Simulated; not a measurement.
# Ag3O: from a guess to a relaxed structure, part 2 of 3

Where does this trial cell of Ag3O go when cell and atoms are let free?

DFT PBE, scalar-relativistic, plane waves, PAW.

### 4 Coarse relaxation

input.yaml reads:

```yaml
crystal:
  lattice:
    - [5.32660687, 0.0, 0.0]
    - [0.0, 5.32660687, 0.0]
    - [0.0, 0.0, 2.91512385]
  atoms:
    - { symbol: Ag, position: [0.0, 0.5, 0.5] }
    - { symbol: Ag, position: [0.5, 0.0, 0.5] }
    - { symbol: Ag, position: [0.0, 0.0, 0.0] }
    - { symbol: O, position: [0.5, 0.5, 0.5] }
basis:
  ecutwfc: 420
kpoints:
  mp_grid: { grid: [4, 4, 6] }
hamiltonian:
  xc: pbe
scf:
  occupations: { method: gaussian, width: 0.1 }
  lower_state_search: "off"
output:
  forces: true
  stress: true
  eigenvalues: true
relax:
  adjacent_minimum: "off"
  f_tol: 0.04
  max_steps: 70
  cell: { stress_tol: 0.4 }
```

Command:

```
dft run input.yaml --threads 1 --pin off --max-ram 2560MiB --backend cpu --events-out ev --progress --plain --runs-dir out
```

The program printed:

```text
Warning: RAYON_NUM_THREADS=1 ignored (pool sized by the plan → 1); use --threads N
Engine: dft, aarch64-unknown-linux-gnu
Pseudopotentials: kind: paw
Pseudopotential: Ag, paw, valence charge 19, recommended cutoff 420 eV (normal), Ag.paw
Pseudopotential: O, paw, valence charge 6, recommended cutoff 420 eV (normal), O.paw
Functional definition: PBE
  parameter kappa = 0.804
  parameter beta = 0.06672455060314922
  exchange = pbe_x(kappa = kappa, mu = beta*pi^2/3)
  correlation = pbe_c(beta = beta)
Crystal: 4 atoms, lattice volume = 82.710 Å³
Basis set: ecut = 420 eV, 1609 PW (Γ), exchange–correlation on 72×72×40 points (8 copies of the dense FFT grid, shifted against one another)
Bands: 38, of which v1, the nominal top of the filled ones, is band 32 counted from 1 (31 counted from 0)
Symmetry: 16 space group operations
Space group: P4/mmm (ITA 123), of the structure as read, at distance tolerance 4.4e-5 Å
k-points: 24 of 96
Non-local potential: Ag, projectors of the file, l = 0: 3, l = 1: 2, l = 2: 2, l = 3: 1
Non-local potential: O, projectors of the file, l = 0: 2, l = 1: 2, l = 2: 1
PAW form: soft (Blöchl's): semilocal exchange-correlation on the pseudo side does not see the compensation charge
PAW one-centre angular grid: Ag, 590 points (default); XC on 64 Gauss nodes
PAW one-centre angular grid: O, 110 points (default); XC on 64 Gauss nodes
Initial density: superposition of atomic densities (neutral atoms: chi_scale 0, normalization atom), corrected by the library's trained network
Initial wavefunctions: pseudopotential atomic-orbital guess
Functional: x = pbe(κ = 0.804, μ = 0.2195149727645171), c = pbe(β = 0.06672455060314922)
SCF iter   1: F=—  HF=-23334.516432 eV  |F-HF|=—  |Δ(HF+E_count)|=         —  Δρ=3.84e-3  dr2=1.18e-2  ethr=1.77e-3  ⟨swp⟩=5.8  Hψ=3038  notcnv=0  defer=1
preconditioner: auto → LDOS  [insulator: Δε(μ)=0.108 eV  Ē_g=8.984 eV  σ=0.100 eV  W_gap=0.51  n_scr=22 (ndim 8)  ℏωp=25.5 eV  f_vac=0.044  D(μ)=1.62/eV (n_scr^D=8)  ε∞_Penn≈9.1  β→1.0]
SCF iter   2: F=—  HF=-23334.516285 eV  |F-HF|=—  |Δ(HF+E_count)|=   1.47e-4  Δρ=1.85e-3  dr2=1.42e-3  ethr=1.88e-5  ⟨swp⟩=2.0  Hψ=1566  notcnv=0  defer=1
SCF iter   3: F=—  HF=-23334.516132 eV  |F-HF|=—  |Δ(HF+E_count)|=   1.53e-4  Δρ=6.20e-4  dr2=3.04e-4  ethr=2.26e-6  ⟨swp⟩=2.0  Hψ=1380  notcnv=0  defer=1
SCF iter   4: F=—  HF=-23334.516061 eV  |F-HF|=—  |Δ(HF+E_count)|=   7.08e-5  Δρ=1.78e-4  dr2=2.50e-5  ethr=4.82e-7  ⟨swp⟩=2.0  Hψ=1556  notcnv=0  defer=1
SCF iter   5: F=—  HF=-23334.515926 eV  |F-HF|=—  |Δ(HF+E_count)|=   1.35e-4  Δρ=4.76e-5  dr2=1.58e-6  ethr=3.97e-8  ⟨swp⟩=2.1  Hψ=1311  notcnv=0  defer=1
SCF iter   6: F=—  HF=-23334.515926 eV  |F-HF|=—  |Δ(HF+E_count)|=   2.71e-7  Δρ=1.31e-5  dr2=1.06e-7  ethr=2.50e-9  ⟨swp⟩=2.1  Hψ=1247  notcnv=0  defer=1
SCF iter   7: F=-23334.515926 eV  HF=-23334.515926 eV  |F-HF|=3.94e-9  |Δ(HF+E_count)|=   8.87e-8  Δρ=2.39e-6  dr2=3.32e-9  ethr=1.59e-10  ⟨swp⟩=7.8  Hψ=3524  notcnv=0
SCF 1 converged in 7 iterations: F = -23334.515926 eV  dr2 = 3.32e-9
relax step   1: F+E_penalty+E_count = -23334.51592639 eV  Δ(F+E_penalty+E_count) = +0.000e0 eV  max|allowed force component| = 2.840e-28 eV/Å  Δτ_max = 0.0000 Å  P = -10.633 GPa  Ω = 82.710 Å³  (7 SCF iters, dr2 threshold 1.00e-7 eV, accepted)
Crystal: 4 atoms, lattice volume = 74.137 Å³
Basis set: ecut = 420 eV, 1445 PW (Γ), exchange–correlation on 72×72×40 points (8 copies of the dense FFT grid, shifted against one another)
Initial density: handed on by an earlier stage of this run
Initial wavefunctions: those handed on with the density
iter 1 solved again at ethr=1.33e-4 eV; its pass at ethr=3.10e-3 eV (dr2=8.37e-2 eV) is discarded
SCF iter   1: F=—  HF=-23335.196763 eV  |F-HF|=—  |Δ(HF+E_count)|=         —  Δρ=9.60e-3  dr2=8.37e-2  ethr=1.33e-4  ⟨swp⟩=1.0  Hψ=4055  notcnv=0
preconditioner: auto → LDOS  [insulator: Δε(μ)=0.171 eV  Ē_g=9.538 eV  σ=0.100 eV  W_gap=0.60  n_scr=22 (ndim 8)  ℏωp=26.9 eV  f_vac=0.025  D(μ)=1.49/eV (n_scr^D=8)  ε∞_Penn≈9.0  β→1.0]
SCF iter   2: F=—  HF=-23335.194765 eV  |F-HF|=—  |Δ(HF+E_count)|=   2.00e-3  Δρ=9.60e-3  dr2=5.18e-2  ethr=1.33e-4  ⟨swp⟩=2.0  Hψ=1653  notcnv=0
SCF iter   3: F=—  HF=-23335.180253 eV  |F-HF|=—  |Δ(HF+E_count)|=   1.45e-2  Δρ=1.71e-3  dr2=1.88e-3  ethr=8.22e-5  ⟨swp⟩=2.0  Hψ=1517  notcnv=0
SCF iter   4: F=—  HF=-23335.179876 eV  |F-HF|=—  |Δ(HF+E_count)|=   3.77e-4  Δρ=7.08e-4  dr2=4.32e-4  ethr=2.98e-6  ⟨swp⟩=2.0  Hψ=1576  notcnv=0
SCF iter   5: F=—  HF=-23335.179799 eV  |F-HF|=—  |Δ(HF+E_count)|=   7.70e-5  Δρ=1.68e-4  dr2=2.19e-5  ethr=6.85e-7  ⟨swp⟩=2.0  Hψ=1269  notcnv=0
SCF iter   6: F=—  HF=-23335.179784 eV  |F-HF|=—  |Δ(HF+E_count)|=   1.56e-5  Δρ=4.55e-5  dr2=1.08e-6  ethr=3.47e-8  ⟨swp⟩=2.0  Hψ=936  notcnv=0
SCF iter   7: F=-23335.179784 eV  HF=-23335.179784 eV  |F-HF|=6.18e-9  |Δ(HF+E_count)|=   9.18e-7  Δρ=4.71e-6  dr2=9.17e-9  ethr=6.35e-10  ⟨swp⟩=6.9  Hψ=3597  notcnv=0
SCF 2 converged in 7 iterations: F = -23335.179784 eV  dr2 = 9.17e-9
relax step   2: F+E_penalty+E_count = -23335.17978446 eV  Δ(F+E_penalty+E_count) = -6.639e-1 eV  max|allowed force component| = 2.603e-29 eV/Å  Δτ_max = 0.0000 Å  P = -7.693 GPa  Ω = 74.137 Å³  energy of the carried Pulay correction = +1.085e-2 eV  (7 SCF iters, dr2 threshold 4.00e-7 eV, accepted)
Crystal: 4 atoms, lattice volume = 67.373 Å³
Basis set: ecut = 420 eV, 1333 PW (Γ), exchange–correlation on 72×72×40 points (8 copies of the dense FFT grid, shifted against one another)
iter 1 solved again at ethr=2.74e-4 eV; its pass at ethr=3.10e-3 eV (dr2=1.73e-1 eV) is discarded
SCF iter   1: F=—  HF=-23335.649025 eV  |F-HF|=—  |Δ(HF+E_count)|=         —  Δρ=2.08e-2  dr2=1.73e-1  ethr=2.74e-4  ⟨swp⟩=1.0  Hψ=4192  notcnv=0
preconditioner: auto → LDOS  [metal: Δε(μ)=0.038 eV  Ē_g=10.235 eV  σ=0.100 eV  W_gap=0.21  n_scr=22 (ndim 8)  ℏωp=28.3 eV  f_vac=0.013  D(μ)=3.11/eV (n_scr^D=30)  β→1.0]
SCF iter   2: F=—  HF=-23335.633785 eV  |F-HF|=—  |Δ(HF+E_count)|=   1.52e-2  Δρ=1.08e-2  dr2=5.22e-2  ethr=2.74e-4  ⟨swp⟩=2.0  Hψ=1536  notcnv=0
SCF iter   3: F=—  HF=-23335.624772 eV  |F-HF|=—  |Δ(HF+E_count)|=   9.01e-3  Δρ=4.40e-3  dr2=9.69e-3  ethr=8.28e-5  ⟨swp⟩=2.0  Hψ=1712  notcnv=0  defer=16
SCF iter   4: F=—  HF=-23335.623258 eV  |F-HF|=—  |Δ(HF+E_count)|=   1.51e-3  Δρ=1.37e-3  dr2=5.57e-4  ethr=1.54e-5  ⟨swp⟩=2.0  Hψ=1531  notcnv=0  defer=16
SCF iter   5: F=—  HF=-23335.623304 eV  |F-HF|=—  |Δ(HF+E_count)|=   4.61e-5  Δρ=4.17e-4  dr2=5.37e-5  ethr=8.84e-7  ⟨swp⟩=2.1  Hψ=1300  notcnv=0  defer=16
SCF iter   6: F=—  HF=-23335.623302 eV  |F-HF|=—  |Δ(HF+E_count)|=   1.68e-6  Δρ=9.70e-5  dr2=4.16e-6  ethr=8.53e-8  ⟨swp⟩=2.0  Hψ=1252  notcnv=0  defer=16
SCF iter   7: F=-23335.623304 eV  HF=-23335.623304 eV  |F-HF|=1.07e-7  |Δ(HF+E_count)|=   1.90e-6  Δρ=1.29e-5  dr2=2.89e-8  ethr=6.35e-10  ⟨swp⟩=6.6  Hψ=3915  notcnv=0
SCF 3 converged in 7 iterations: F = -23335.623304 eV  dr2 = 2.89e-8
relax step   3: F+E_penalty+E_count = -23335.62330445 eV  Δ(F+E_penalty+E_count) = -4.435e-1 eV  max|allowed force component| = 9.466e-30 eV/Å  Δτ_max = 0.0000 Å  P = -2.377 GPa  Ω = 67.373 Å³  energy of the carried Pulay correction = +2.022e-2 eV  (7 SCF iters, dr2 threshold 4.00e-7 eV, accepted)
[... from here on, the SCF cycles and remarks between the steps are left out ...]
relax step   4: F+E_penalty+E_count = -23335.89638406 eV  Δ(F+E_penalty+E_count) = -2.731e-1 eV  max|allowed force component| = 3.116e-29 eV/Å  Δτ_max = 0.0000 Å  P = +2.710 GPa  Ω = 63.958 Å³  energy of the carried Pulay correction = +2.509e-2 eV  (7 SCF iters, dr2 threshold 4.00e-7 eV, accepted)
relax step   5: F+E_penalty+E_count = -23336.00894569 eV  Δ(F+E_penalty+E_count) = -1.126e-1 eV  max|allowed force component| = 3.364e-28 eV/Å  Δτ_max = 0.0000 Å  P = +1.772 GPa  Ω = 65.259 Å³  energy of the carried Pulay correction = +2.290e-2 eV  (6 SCF iters, dr2 threshold 4.00e-7 eV, accepted)
relax step   6: F+E_penalty+E_count = -23336.05876780 eV  Δ(F+E_penalty+E_count) = -4.982e-2 eV  max|allowed force component| = 9.861e-30 eV/Å  Δτ_max = 0.0000 Å  P = +0.017 GPa  Ω = 67.110 Å³  energy of the carried Pulay correction = +1.992e-2 eV  (6 SCF iters, dr2 threshold 4.00e-7 eV, accepted)
relax step   7: F+E_penalty+E_count = -23336.06364639 eV  Δ(F+E_penalty+E_count) = -4.879e-3 eV  max|allowed force component| = 9.861e-30 eV/Å  Δτ_max = 0.0000 Å  P = +0.079 GPa  Ω = 67.382 Å³  energy of the carried Pulay correction = +1.942e-2 eV  (6 SCF iters, dr2 threshold 4.00e-7 eV, accepted)
relax step   8: F+E_penalty+E_count = -23336.10781258 eV  Δ(F+E_penalty+E_count) = -4.417e-2 eV  max|allowed force component| = 9.466e-30 eV/Å  Δτ_max = 0.0000 Å  P = +0.908 GPa  Ω = 67.382 Å³  stress off target by 2.50e0 GPa  SCF on the basis re-selected at this cell (its energy is not comparable with the rows above)  (7 SCF iters)
relax step   9: F+E_penalty+E_count = -23336.13201497 eV  Δ(F+E_penalty+E_count) = -2.420e-2 eV  max|allowed force component| = 1.097e-28 eV/Å  Δτ_max = 0.0000 Å  P = +0.310 GPa  Ω = 68.772 Å³  energy of the carried Pulay correction = -2.550e-3 eV  (6 SCF iters, dr2 threshold 4.00e-7 eV, accepted)
relax step  10: F+E_penalty+E_count = -23336.14016833 eV  Δ(F+E_penalty+E_count) = -8.153e-3 eV  max|allowed force component| = 8.283e-30 eV/Å  Δτ_max = 0.0000 Å  P = +0.112 GPa  Ω = 69.708 Å³  energy of the carried Pulay correction = -4.373e-3 eV  (7 SCF iters, dr2 threshold 4.00e-7 eV, accepted)
relax step  11: F+E_penalty+E_count = -23336.13990910 eV  Δ(F+E_penalty+E_count) = +2.592e-4 eV  max|allowed force component| = 2.840e-29 eV/Å  Δτ_max = 0.0000 Å  P = +0.026 GPa  Ω = 70.152 Å³  energy of the carried Pulay correction = -5.223e-3 eV  (7 SCF iters, accepted)
relax step  12: F+E_penalty+E_count = -23336.15250033 eV  Δ(F+E_penalty+E_count) = -1.259e-2 eV  max|allowed force component| = 1.136e-28 eV/Å  Δτ_max = 0.0000 Å  P = +0.260 GPa  Ω = 70.152 Å³  stress off target by 4.73e-1 GPa  SCF on the basis re-selected at this cell (its energy is not comparable with the rows above)  (6 SCF iters)
relax step  13: F+E_penalty+E_count = -23336.15252797 eV  Δ(F+E_penalty+E_count) = -2.764e-5 eV  max|allowed force component| = 4.362e-28 eV/Å  Δτ_max = 0.0000 Å  P = +0.015 GPa  Ω = 70.736 Å³  energy of the carried Pulay correction = -1.078e-3 eV  (6 SCF iters, dr2 threshold 4.00e-7 eV, accepted)
Basis set: ecut = 420 eV, 1381 PW (Γ), exchange–correlation on 60×60×54 points (8 copies of the dense FFT grid, shifted against one another)
iter 1 solved again at ethr=2.80e-8 eV; its pass at ethr=3.10e-3 eV (dr2=1.76e-5 eV) is discarded
SCF iter   1: F=—  HF=-23336.154014 eV  |F-HF|=—  |Δ(HF+E_count)|=         —  Δρ=1.06e-4  dr2=1.06e-6  ethr=2.80e-8  ⟨swp⟩=3.5  Hψ=5459  notcnv=0
preconditioner: auto → LDOS  [metal: Δε(μ)=0.177 eV  Ē_g=10.226 eV  σ=0.100 eV  W_gap=0.50  n_scr=26 (ndim 8)  ℏωp=27.6 eV  f_vac=0.077  D(μ)=1.87/eV (n_scr^D=10)  β→1.0]
SCF iter   2: F=—  HF=-23336.153792 eV  |F-HF|=—  |Δ(HF+E_count)|=   2.22e-4  Δρ=2.13e-5  dr2=1.31e-7  ethr=1.68e-9  ⟨swp⟩=2.0  Hψ=1551  notcnv=0
SCF iter   3: F=—  HF=-23336.153792 eV  |F-HF|=—  |Δ(HF+E_count)|=   2.58e-9  Δρ=5.86e-6  dr2=1.40e-8  ethr=2.09e-10  ⟨swp⟩=2.0  Hψ=1382  notcnv=0
SCF iter   4: F=—  HF=-23336.153792 eV  |F-HF|=—  |Δ(HF+E_count)|=   6.13e-9  Δρ=5.33e-6  dr2=1.83e-8  ethr=4.06e-12  ⟨swp⟩=5.6  Hψ=3642  notcnv=0
SCF iter   5: F=-23336.153792 eV  HF=-23336.153792 eV  |F-HF|=2.33e-10  |Δ(HF+E_count)|=   4.58e-9  Δρ=6.68e-7  dr2=3.63e-10  ethr=4.06e-12  ⟨swp⟩=2.9  Hψ=3484  notcnv=0
SCF 14 converged in 5 iterations: F = -23336.153792 eV  dr2 = 3.63e-10
relax step  14: F+E_penalty+E_count = -23336.15379178 eV  Δ(F+E_penalty+E_count) = -1.264e-3 eV  max|allowed force component| = 3.558e-28 eV/Å  Δτ_max = 0.0000 Å  P = +0.021 GPa  Ω = 70.736 Å³  stress off target by 3.11e-2 GPa  SCF on the basis re-selected at this cell (its energy is not comparable with the rows above)  (5 SCF iters)
basis re-selected at this cell: Δ(F+E_penalty+E_count) = -1.264e-3 eV, ΔP = +0.006 GPa vs the last step (what re-selecting the basis moved, of the pressure what is left beyond the Pulay correction that the steps carried, after the strain that the cell walked since its last selection, with what the two solves' SCF thresholds leave and, on support functions, any second-order correction that the steps lacked; it is no measure of the basis error at this ecutwfc). The dense FFT grid was sized anew with the basis: this SCF ran on 30×30×27 points, the steps before it on 30×30×25, so part of this shift can come from that change (see relax.cell in the input reference). This SCF's stress stands 3.11e-2 GPa from its target on what of the cell is left free (relax.cell.stress_tol is 4.00e-1 GPa) and its largest allowed force component is 3.56e-28 eV/Å (relax.f_tol is 4.00e-2 eV/Å): within both
SCF converged after 5 iterations
Free energy (F): -23336.153792 eV
Harris-Foulkes:  -23336.153792 eV  (|F-HF|=2.33e-10)
Internal energy: -23336.144441 eV  (E = F + TS)
E sigma→0 (E₀):  -23336.149117 eV
Entropy (-TS):   -0.009350 eV (-2.338 meV/atom)
Fermi energy:    12.414966 eV
--- Per-component energies (eV) ---
  E_band       = -950.237769
  E_kinetic    = 1752.001673
  E_local      = -8414.993762  (includes V_loc(G=0)·N_el)
  E_nonlocal   = 290.672303
  E_hartree    = 3743.763463
  E_xc         = -625.211115
  E_vxc        = -794.474630  (∫ρ·V_xc dr)
  E_paw        = -11864.452758  (= ΣΔE_a)
  E_vpaw       = -1270.974177  (= ΣTr[D̂ρ^β])
  E_aug_tail   = 0.003188  (compensation charges beyond the density's cutoff)
  E_ewald      = -8217.927433
  E_smearing   = -0.009350  (= −TS)
  E_closure    = 0.000000  (closes the sum)
  Σ components = -23336.153792   (vs F -23336.153792, Δ=0.00e0)
--- Forces (eV/Å), atoms counted from 1 ---
  atom   1  Ag     0.00000000     0.00000000     0.00000000
  atom   2  Ag     0.00000000     0.00000000     0.00000000
  atom   3  Ag    -0.00000000     0.00000000    -0.00000000
  atom   4  O      0.00000000    -0.00000000     0.00000000
  max |Σ_I F_I| component: 1.04e-27 eV/Å
--- Stress (GPa, compression-positive) ---
        0.015906       0.000000      -0.000000
        0.000000       0.015906      -0.000000
       -0.000000      -0.000000       0.031136
  P = ⅓ Tr σ = 0.0210 GPa (0.210 kbar)
--- Band table (eV; the first three rows and the last of 24) ---
  k-point 0: bands = ["-79.4271", "-79.4212", "-79.3636", "-42.9775", "-42.9775", "-42.9163", "-42.8987", "-42.8987", "-42.8558", "-42.8308", "-42.8308", "-42.8173", "-5.7107", "5.8223", "6.9126", "6.9126", "6.9439", "7.0422", "7.1086", "8.4432", "8.4432", "8.6085", "8.6085", "8.7165", "8.7555", "9.1683", "9.3479", "9.3566", "9.7977", "9.7977", "10.0947", "10.3313", "16.1542", "16.1542", "17.2359", "18.2303", "21.2305", "22.5193"]
  k-point 1: bands = ["-79.4267", "-79.4212", "-79.3639", "-42.9731", "-42.9731", "-42.9104", "-42.8986", "-42.8986", "-42.8565", "-42.8354", "-42.8354", "-42.8246", "-5.6985", "6.0615", "7.0056", "7.0056", "7.0124", "7.2194", "7.2773", "8.3687", "8.3687", "8.6245", "8.6245", "8.6760", "8.7386", "9.0732", "9.2619", "9.3576", "9.5171", "9.5171", "9.8045", "10.5714", "16.3353", "16.7675", "16.7675", "17.3813", "21.5280", "23.4309"]
  k-point 2: bands = ["-79.4261", "-79.4212", "-79.3645", "-42.9633", "-42.9633", "-42.8981", "-42.8981", "-42.8941", "-42.8578", "-42.8455", "-42.8455", "-42.8439", "-5.6738", "6.6239", "7.1737", "7.2836", "7.2836", "7.6648", "7.6913", "8.1463", "8.1463", "8.4927", "8.6089", "8.6089", "8.7714", "8.8614", "9.0327", "9.0523", "9.0523", "9.3595", "9.3800", "11.0001", "13.7826", "17.8940", "18.2928", "18.2928", "20.9589", "22.1643"]
  k-point 23: bands = ["-79.4234", "-79.4234", "-79.3648", "-43.0098", "-42.9295", "-42.9290", "-42.9063", "-42.9063", "-42.8807", "-42.8373", "-42.8068", "-42.8068", "-5.2472", "5.4996", "5.4996", "6.5201", "6.8569", "6.8569", "6.9941", "7.3697", "8.5430", "8.6509", "8.6509", "8.7559", "8.7918", "9.1797", "9.1797", "9.6977", "11.3477", "11.8322", "11.8322", "12.1594", "13.7939", "13.7939", "15.6974", "18.6056", "18.6056", "20.2845"]
--- Relaxed structure (11 steps of the walk, 11 accepted, 3 SCFs on fresh bases) ---
  F+E_penalty+E_count = -23336.15379178 eV   max|allowed force component| = 3.558e-28 eV/Å   (the final SCF, on the basis selected at the relaxed cell)
  cell:  # Å, volume = 70.7365 Å³
    - [4.347359090837815, -1.7659007612496829e-34, 0.0]
    - [-1.8247641199580054e-33, 4.347359090837815, 0.0]
    - [0.0, 0.0, 3.7427629882339692]
  atoms:
    - { symbol: Ag, position: [-2.1263188124723316e-34, 0.49999999999999994, 0.5000000000000001] }
    - { symbol: Ag, position: [0.49999999999999994, -1.636809663794262e-34, 0.5000000000000001] }
    - { symbol: Ag, position: [-1.9575841934973965e-34, 2.0185038790428203e-34, 0.0] }
    - { symbol: O, position: [0.49999999999999994, 0.49999999999999994, 0.5000000000000001] }
```

Run time: 53 s. Hardware: 1 thread of Arm Neoverse V2, shared host; peak memory 0.36 GiB.

Relaxation path:

| step | energy from step 1 (eV/cell) | largest force component (eV/Å) | pressure (GPa) | volume (Å³) |
| --- | --- | --- | --- | --- |
| 1 | 0.0000 | 0.0000 | -10.63 | 82.71 |
| 2 | -0.6639 | 0.0000 | -7.69 | 74.14 |
| 3 | -1.1074 | 0.0000 | -2.38 | 67.37 |
| 4 | -1.3805 | 0.0000 | 2.71 | 63.96 |
| 5 | -1.4930 | 0.0000 | 1.77 | 65.26 |
| 6 | -1.5428 | 0.0000 | 0.02 | 67.11 |
| 7 | -1.5477 | 0.0000 | 0.08 | 67.38 |
| 8 | -1.5919 | 0.0000 | 0.91 | 67.38 |
| 9 | -1.6161 | 0.0000 | 0.31 | 68.77 |
| 10 | -1.6242 | 0.0000 | 0.11 | 69.71 |
| 11 | -1.6240 | 0.0000 | 0.03 | 70.15 |
| 12 | -1.6366 | 0.0000 | 0.26 | 70.15 |
| 13 | -1.6366 | 0.0000 | 0.01 | 70.74 |
| 14 | -1.6379 | 0.0000 | 0.02 | 70.74 |

Step 1 is the start. Steps 8, 12, 14 each repeat the geometry before them on a plane-wave basis chosen anew, so the energy can jump there without any move.

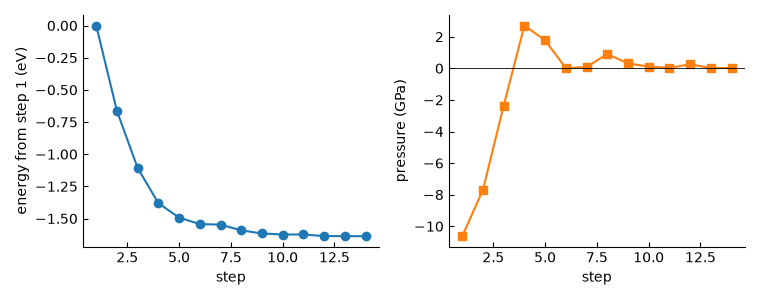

Energy and pressure along the relaxation.

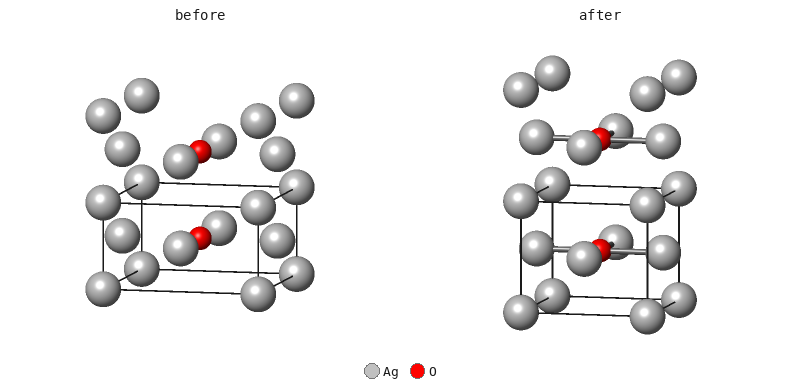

Before and after, at one scale.

|  | before | after | change |
| --- | --- | --- | --- |
| a (Å) | 5.327 | 4.347 | -18.4 % |
| b (Å) | 5.327 | 4.347 | -18.4 % |
| c (Å) | 2.915 | 3.743 | +28.4 % |
| volume (Å³/atom) | 20.68 | 17.68 | -14.5 % |
| shortest distance (Å) | 2.663 | 2.174 | -18.4 % |
| space group (0.01 Å) | P4/mmm | P4/mmm | same |

The run keeps the 16 symmetry operations of the start, so it could not have lowered the symmetry.

### 5 Spin check on a coarse mesh

input.yaml reads:

```yaml
crystal:
  lattice:
    - [4.3473590908, 0.0, 0.0]
    - [0.0, 4.3473590908, 0.0]
    - [0.0, 0.0, 3.7427629882]
  atoms:
    - { symbol: Ag, position: [0.0, 0.5, 0.5], spin: 1.0 }
    - { symbol: Ag, position: [0.5, 0.0, 0.5], spin: 1.0 }
    - { symbol: Ag, position: [0.0, 0.0, 0.0], spin: 1.0 }
    - { symbol: O, position: [0.5, 0.5, 0.5] }
basis:
  ecutwfc: 420
kpoints:
  mp_grid: { grid: [4, 4, 4] }
hamiltonian:
  xc: pbe
scf:
  occupations: { method: gaussian, width: 0.1 }
  lower_state_search: "off"
output:
  forces: true
  stress: true
  eigenvalues: true
  populations: true
magnetization:
  spin_polarized: true
```

Command:

```
dft run input.yaml --threads 1 --pin off --max-ram 2560MiB --backend cpu --events-out ev --progress --plain --runs-dir out
```

The program printed (excerpt; [...] marks lines left out):

```text
[...]
SCF converged after 16 iterations
Magnetization: 0.0000 μB (31.5000 up, 31.5000 down)
Absolute magnetization: 0.0000 μB (∫|ρ↑−ρ↓|, with the PAW one-centre terms)
Spin contamination: 0.0000 ħ² per cell (⟨S²⟩ above its minimum at these occupations)
[...]
       -0.021501       0.000000       0.000000
        0.000000      -0.021501       0.000000
        0.000000       0.000000       0.500642
  P = ⅓ Tr σ = 0.1525 GPa (1.525 kbar)
--- Band table (eV; the first three rows and the last of 36) ---
[...]
--- Löwdin populations: 4 sites ---
  site symbol       q [e]    m [muB]
     0     Ag     18.4779     0.0000
     1     Ag     18.4779     0.0000
     2     Ag     18.8461     0.0000
     3      O      6.8919     0.0000
  spilling = 0.004860 (of n_electrons = 63.000000)
```

Wall time 11 s (1 thread of Arm Neoverse V2, shared host); peak memory 0.35 GiB.

Site by site:

```
atom  Löwdin electrons
 Ag1             18.48
 Ag2             18.48
 Ag3             18.85
  O4              6.89
```

The Löwdin counts miss 0.31 of the 63 electrons, which the atomic orbitals do not span, so they are no charges.

The same cell is solved with trial moments on Ag. The largest site moment that stays is 0.00 μB and the cell's total 0.00 μB. The workflow keeps spin only above 0.25 μB on a site, so the next run goes without spin.

(Continued in part 3 of 3.)
